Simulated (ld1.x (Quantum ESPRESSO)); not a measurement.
# Pseudopotential generation for terbium: ultrasoft, LDA (PW92)

Do these settings give a usable potential? It is generated, then checked for transferability, scattering, ghosts and hardness.

Program: ld1.x (Quantum ESPRESSO) 7.5. Reference atom: LDA (PW92), scalar-relativistic, spherical and spin-unpolarised. All values are calculated.

## Step 1: The design

The settings as typed:

| Property | Result |
| --- | --- |
| element | terbium (Tb, Z = 65) |
| type | ultrasoft |
| frozen core | [Kr] |
| valence charge | 29 |
| reference configuration | 4d10 4f9 5s2 5p6 5d0 6s1 6p0 (charge +1) |
| partial waves | 5s (bound): rcut 1.70, rcutus 1.90 bohr; 6s (bound): rcut 1.70, rcutus 1.90 bohr; 5p (bound): rcut 2.55, rcutus 2.80 bohr; 6p (bound, empty): rcut 2.55, rcutus 2.80 bohr; 4d (bound): rcut 0.95, rcutus 1.10 bohr; 5d (bound, empty): rcut 0.95, rcutus 1.10 bohr; 4f (bound): rcut 0.85, rcutus 1.15 bohr; 4f channel at -0.3 Ry: rcut 0.85, rcutus 1.15 bohr |
| local potential | all-electron potential smoothed inside 1.50 bohr (lloc = -1) |
| core correction | a·sin(br)/r model core, default radius (core density twice the valence density) |
| augmentation charge | PSQ, radius 0.90 bohr |

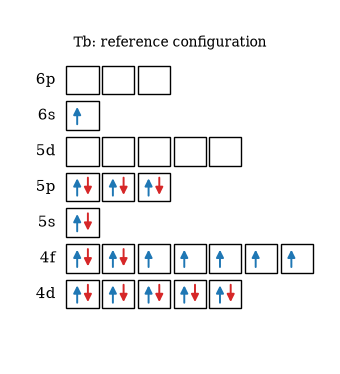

The outer shells as boxes. The arrows follow Hund's rule for the drawing; the calculation itself is spin-unpolarised.

The nodes and maxima of the atom's own shells, from an earlier all-electron run, set the scale for the radii.

All-electron outer shells of the reference configuration (LDA (PW92), scalar-relativistic, ld1.x):

| shell | level (eV) | outermost node (bohr) | outermost maximum (bohr) |
| --- | --- | --- | --- |
| 4s | -383.08 | 0.28 | 0.50 |
| 4p | -286.19 | 0.28 | 0.53 |
| 4d | -153.20 | 0.26 | 0.55 |
| 5s | -54.13 | 0.64 | 1.18 |
| 5p | -31.43 | 0.69 | 1.35 |
| 4f | -9.67 | – | 0.56 |
| 6s | -9.00 | 1.59 | 3.24 |
| 5d | -7.22 | 0.78 | 2.04 |
| 6p | -5.54 | 1.92 | 4.21 |

## Step 2: Generation

File Tb.in:

```
 &input
   title='Tb', zed=65., rel=1, dft='PW', iswitch=3,
   config='[Xe] 4f9 5d0 6s1 6p0',
   nld=4, rlderiv=3.05, eminld=-13.0, emaxld=5.0, deld=0.04
 /
 &inputp
   pseudotype=3, tm=.true., lloc=-1, rcloc=1.50,
   nlcc=.true.,
   which_augfun='PSQ', rmatch_augfun=0.90,
   file_pseudopw='Tb.UPF', file_wfcaegen='ae.wfc', file_wfcncgen='nc.wfc', file_beta='beta', file_chi='chi', file_wfcusgen='us.wfc'
 /
8
5S  1  0   2.00   0.00  1.70  1.90  0.0
6S  2  0   1.00   0.00  1.70  1.90  0.0
5P  2  1   6.00   0.00  2.55  2.80  0.0
6P  3  1   0.00   0.00  2.55  2.80  0.0
4D  3  2  10.00   0.00  0.95  1.10  0.0
5D  4  2   0.00   0.00  0.95  1.10  0.0
4F  4  3   9.00   0.00  0.85  1.15  0.0
4F  4  3   0.00  -0.30  0.85  1.15  0.0
 &test
   configts(1)='4d10 4f9 5s2 5p6 5d0 6s1 6p0'
 /
```

On the command line:

```sh
$ ld1.x < Tb.in > Tb.out
```

What the program wrote to Tb.out (without the banner and most projector matrices):

```text
     Program LD1 v.7.5
     --------------------------- All-electron run ----------------------------

     Tb
     scalar relativistic calculation

     atomic number is 65.00
     dft =PW   lsd =0 sic =0 latt =0  beta=0.20 tr2=1.0E-14
     Exchange-correlation= PW
                           (   1   4   0   0   0   0   0)
     mesh =1263 r(mesh) =  99.54529 a.u. xmin = -7.00 dx = 0.01250
     1 Ry =  13.60569312 eV, c = 137.03599908

     n l     nl                  e(Ry)          e(Ha)          e(eV)
     1 0     1S 1( 2.00)     -3808.7221     -1904.3610    -51820.3034
     2 0     2S 1( 2.00)      -631.8382      -315.9191     -8596.5973
     2 1     2P 1( 6.00)      -561.7272      -280.8636     -7642.6881
     3 0     3S 1( 2.00)      -140.4629       -70.2314     -1911.0949
     3 1     3P 1( 6.00)      -118.8428       -59.4214     -1616.9380
     4 0     4S 1( 2.00)       -28.1560       -14.0780      -383.0825
     4 1     4P 1( 6.00)       -21.0345       -10.5172      -286.1889
     3 2     3D 1(10.00)       -90.6165       -45.3082     -1232.8999
     5 0     5S 1( 2.00)        -3.9782        -1.9891       -54.1261
     5 1     5P 1( 6.00)        -2.3097        -1.1549       -31.4252
     4 2     4D 1(10.00)       -11.2601        -5.6301      -153.2015
     4 3     4F 1( 9.00)        -0.7109        -0.3554        -9.6719
     5 2     5D 1( 0.00)        -0.5303        -0.2652        -7.2152
     6 0     6S 1( 1.00)        -0.6618        -0.3309        -9.0045
     6 1     6P 1( 0.00)        -0.4071        -0.2035        -5.5387

     final scf error:  8.3E-15 reached in  33 iterations

     Etot =  -23401.963134 Ry,  -11700.981567 Ha, -318399.928875 eV

     Ekin =   25183.589120 Ry,   12591.794560 Ha,  342640.185300 eV
     Encl =  -57178.098179 Ry,  -28589.049090 Ha, -777947.657184 eV
     Eh   =    9088.507493 Ry,    4544.253747 Ha,  123655.443898 eV
     Exc  =    -495.961568 Ry,    -247.980784 Ha,   -6747.900889 eV

     normalization and overlap integrals

     s(1S/1S) =  1.000000  <r> =   0.0215  <r2> =    0.0006  r(max) =   0.0136
     s(2S/2S) =  1.000000  <r> =   0.0916  <r2> =    0.0099  r(max) =   0.0772
     s(2P/2P) =  1.000000  <r> =   0.0809  <r2> =    0.0080  r(max) =   0.0632
     s(3S/3S) =  1.000000  <r> =   0.2396  <r2> =    0.0656  r(max) =   0.2205
     s(3P/3P) =  1.000000  <r> =   0.2383  <r2> =    0.0658  r(max) =   0.2150
     s(4S/4S) =  1.000000  <r> =   0.5418  <r2> =    0.3314  r(max) =   0.5031
     s(4P/4P) =  1.000000  <r> =   0.5740  <r2> =    0.3750  r(max) =   0.5289
     s(3D/3D) =  1.000000  <r> =   0.2166  <r2> =    0.0551  r(max) =   0.1761
     s(5S/5S) =  1.000000  <r> =   1.3253  <r2> =    1.9795  r(max) =   1.1772
     s(5P/5P) =  1.000000  <r> =   1.5703  <r2> =    2.8102  r(max) =   1.3507
     s(4D/4D) =  1.000000  <r> =   0.6242  <r2> =    0.4525  r(max) =   0.5491
     s(4F/4F) =  1.000000  <r> =   0.9018  <r2> =    1.1227  r(max) =   0.5561
     s(5D/5D) =  1.000000  <r> =   2.7824  <r2> =    9.3137  r(max) =   2.0403
     s(6S/6S) =  1.000000  <r> =   3.7148  <r2> =   15.5142  r(max) =   3.2401
     s(6P/6P) =  1.000000  <r> =   4.7671  <r2> =   25.5615  r(max) =   4.2127

     ------------------------ End of All-electron run ------------------------

     --------------------- Generating US pseudopotential ---------------------

      Generating local potential from pseudized AE potential:
      Matching radius rcloc =   1.5000

      Local pseudo, rcloc= 1.493 Estimated cut-off energy=    11.01 Ry

      Computing core charge for nlcc:

       r > 0.36 : true rho core
       r < 0.36 : rho core = a sin(br)/r    a= 127.19  b=   6.86

      Integrated core pseudo-charge :  15.46
      Wfc-us  5S rcutus= 1.917  Estimated cut-off energy=    14.55 Ry
      Wfc-us  6S rcutus= 1.917  Estimated cut-off energy=    28.31 Ry
      Wfc-us  5P rcutus= 2.789  Estimated cut-off energy=    11.18 Ry
      Wfc-us  6P rcutus= 2.789  Estimated cut-off energy=    21.07 Ry
      Wfc-us  4D rcutus= 1.106  Estimated cut-off energy=   100.95 Ry
      Wfc-us  5D rcutus= 1.106  Estimated cut-off energy=    80.87 Ry
      Wfc-us  4F rcutus= 1.163  Estimated cut-off energy=   116.69 Ry
      Wfc-us  4F rcutus= 1.163  Estimated cut-off energy=   119.94 Ry

     Q pseudized with Bessel functions
     Expected ecutrho=     693.1087 due to l1=  3   l2=  3

     ------------------- End of pseudopotential generation -------------------

     [... the all-electron block is printed once more ...]


     Computing logarithmic derivative in   3.06296
     Computing logarithmic derivative in   3.06296
     Computing the partial wave expansion
     R is outside the sphere for l=    0 j= 0.00
     R is outside the sphere for l=    0 j= 0.00
     R is outside the sphere for l=    1 j= 0.00
     R is outside the sphere for l=    1 j= 0.00
     R is outside the sphere for l=    2 j= 0.00
     R is outside the sphere for l=    2 j= 0.00
     R is outside the sphere for l=    3 j= 0.00
     R is outside the sphere for l=    3 j= 0.00

     ---------------------- Testing the pseudopotential ----------------------

     Tb
     scalar relativistic calculation

     atomic number is 65.00   valence charge is 29.00
     dft =PW   lsd =0 sic =0 latt =0  beta=0.20 tr2=1.0E-14
     mesh =1263 r(mesh) =  99.54529 xmin = -7.00 dx = 0.01250

     n l     nl             e AE (Ry)        e PS (Ry)    De AE-PS (Ry)
     3 2     4D   1(10.00)      -11.26010      -11.26010        0.00000
     4 3     4F   1( 9.00)       -0.71087       -0.71087        0.00000
     1 0     5S   1( 2.00)       -3.97820       -3.97819       -0.00000
     2 1     5P   1( 6.00)       -2.30971       -2.30970       -0.00001
     4 2     5D   1( 0.00)       -0.53031       -0.53028       -0.00002
     2 0     6S   1( 1.00)       -0.66182       -0.66181       -0.00001
     3 1     6P   1( 0.00)       -0.40709       -0.40709       -0.00000

     eps = 2.3E-17  iter = 14

     Etot =  -23401.963134 Ry,  -11700.981567 Ha, -318399.928875 eV
     Etotps =  -918.487956 Ry,    -459.243978 Ha,  -12496.665262 eV

     Ekin =     200.242690 Ry,     100.121345 Ha,    2724.440591 eV
     Encl =   -1737.932416 Ry,    -868.966208 Ha,  -23645.775125 eV
     Ehrt =     730.005470 Ry,     365.002735 Ha,    9932.230405 eV
     Ecxc =    -139.347101 Ry,     -69.673551 Ha,   -1895.913901 eV
     (Ecc =     -58.449712 Ry,     -29.224856 Ha,    -795.248842 eV)
     Epseu=      28.543402 Ry,      14.271701 Ha,     388.352768 eV

     ---------------------- End of pseudopotential test ----------------------
```

Run time: 2.4 s. Hardware: 1 thread, shared host. (Generation and the later configuration tests together.)

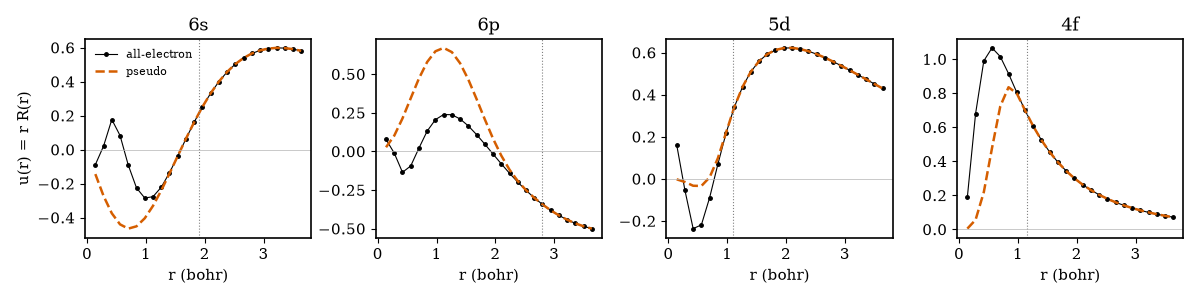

Bound waves of the atom and their pseudo partners (6s, 6p, 5d, 4f), with the matching radii dotted. The curves join 26 sampled radii, too few to resolve the innermost nodes.

## Step 3: Transferability test

File Tb.test.in:

```
 &input
   title='Tb', zed=65., rel=1, dft='PW', iswitch=2,
   config='[Xe] 4f9 5d0 6s1 6p0'
 /
 &test
   file_pseudo='Tb.UPF', nconf=10,
   configts(1)='4d10 4f9 5s2 5p6 5d0 6s1 6p0',
   configts(2)='4d10 4f9 5s2 5p6 5d0 6s2 6p0',
   configts(3)='4d10 4f9 5s2 5p6 5d0 6s0 6p0',
   configts(4)='4d10 4f8 5s2 5p6 5d0 6s0 6p0',
   configts(5)='4d10 4f8 5s2 5p6 5d1 6s1 6p0',
   configts(6)='4d10 4f9 5s1 5p6 5d0 6s2 6p0',
   configts(7)='4d10 4f9 5s2 5p6 5d0 6s1 6p1',
   configts(8)='4d10 4f9 5s2 5p5 5d0 6s2 6p0',
   configts(9)='4d10 4f9 5s2 5p6 5d0 6s1 6p0', lsdts(9)=1,
   configts(10)='4d10 4f9 5s2 5p6 5d0 6s2 6p0', lsdts(10)=1
 /
```

On the command line:

```sh
$ ld1.x < Tb.test.in > Tb.test.out
```

Tb.test.out, the pseudopotential blocks:

```text
     ---------------------- Testing the pseudopotential ----------------------

     Tb
     scalar relativistic calculation

     atomic number is 65.00   valence charge is 29.00
     dft =PW   lsd =0 sic =0 latt =0  beta=0.20 tr2=1.0E-14
     mesh =1263 r(mesh) =  99.54529 xmin = -7.00 dx = 0.01250

     n l     nl             e AE (Ry)        e PS (Ry)    De AE-PS (Ry)
     3 2     4D   1(10.00)      -11.26010      -11.26010        0.00000
     4 3     4F   1( 9.00)       -0.71087       -0.71087        0.00000
     1 0     5S   1( 2.00)       -3.97820       -3.97819       -0.00000
     2 1     5P   1( 6.00)       -2.30971       -2.30970       -0.00001
     4 2     5D   1( 0.00)       -0.53031       -0.53028       -0.00002
     2 0     6S   1( 1.00)       -0.66182       -0.66181       -0.00001
     3 1     6P   1( 0.00)       -0.40709       -0.40709       -0.00000

     eps = 1.2E-17  iter = 14

     Etot =  -23401.963134 Ry,  -11700.981567 Ha, -318399.928875 eV
     Etotps =  -918.487956 Ry,    -459.243978 Ha,  -12496.665263 eV

     Ekin =     200.242690 Ry,     100.121345 Ha,    2724.440590 eV
     Encl =   -1737.932416 Ry,    -868.966208 Ha,  -23645.775127 eV
     Ehrt =     730.005470 Ry,     365.002735 Ha,    9932.230406 eV
     Ecxc =    -139.347102 Ry,     -69.673551 Ha,   -1895.913901 eV
     (Ecc =     -58.449712 Ry,     -29.224856 Ha,    -795.248842 eV)
     Epseu=      28.543402 Ry,      14.271701 Ha,     388.352767 eV

     ---------------------- End of pseudopotential test ----------------------
```

9 tests gave no usable energy difference (4d10 4f9 5s2 5p6 5d0 6s2 6p0; 4d10 4f9 5s2 5p6 5d0 6s0 6p0; 4d10 4f8 5s2 5p6 5d0 6s0 6p0; 4d10 4f8 5s2 5p6 5d1 6s1 6p0; others); the test run stopped with "negative rho".

## Step 4: Scattering by logarithmic derivatives

Taken from the files of the generation run. The phase is arctan(r·u′/u) with u = r·R, unwrapped, with energies in Ry. A pole is an energy at which the radial function vanishes at the test radius. The pseudo phase is shifted by a multiple of π to meet the all-electron one at the reference energy. Levels narrower than the energy grid can be missing from the poles. Left out: p, where the overlap operator is not positive , so their phases aren't trusted. The last column is the largest difference on the grid between −1 and +1 Ry.

| channel | radius (bohr) | reference (Ry) | poles AE | poles PS | window around the reference with phases within 0.05 rad (Ry) | largest difference near zero (rad) |
| --- | --- | --- | --- | --- | --- | --- |
| s | 3.06 | -0.66 | -3.94, 1.58 | -3.94, 1.55, 3.84 | below 3.0 | 0.002 |
| d | 3.06 | -0.53 | 0.13 | 0.13 | the whole range | 0.000 |
| f | 3.06 | -0.71 | -0.68, 2.76 | -0.68, 2.76 | the whole range | 0.001 |

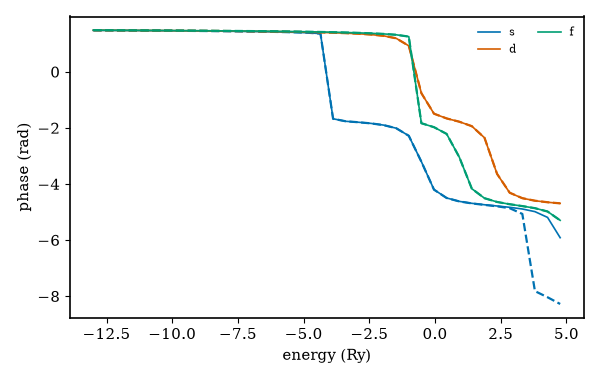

Phases by channel: all-electron solid, pseudo dashed.

## Step 5: Plane-wave convergence, by spherical Bessel functions

This step uses the generator's waves and projectors in a separate script. Basis: spherical Bessel functions vanishing at 20 bohr, q² up to the cutoff; potential fixed at the reference.

No cutoffs are read. The overlap operator is not positive in p (lowest eigenvalue -0.475), so the test is not defined there. The ghost test is not conclusive.

## Step 6: Results

```
                                                quantity                        value
                                                 cutoffs               not determined
                                            bound ghosts               not determined
                                     configuration tests  no usable energy difference
largest phase difference near zero energy, channels read                    0.002 rad
         lowest eigenvalue of the overlap (Bessel basis)                   -0.475 (p)
               density cutoff estimated by the generator                       693 Ry
```

**Reading.** The overlap operator is not positive definite in p, so a plane-wave run would break down once the basis is large enough. The test run broke off, so later configurations gave nothing; no test gave an energy difference. No cutoffs are read. Ghosts could not be judged. Near zero energy the phases of the channels with partial waves that could be evaluated agree within 0.002 rad. These are tests on the free atom; a crystal test is still owed.
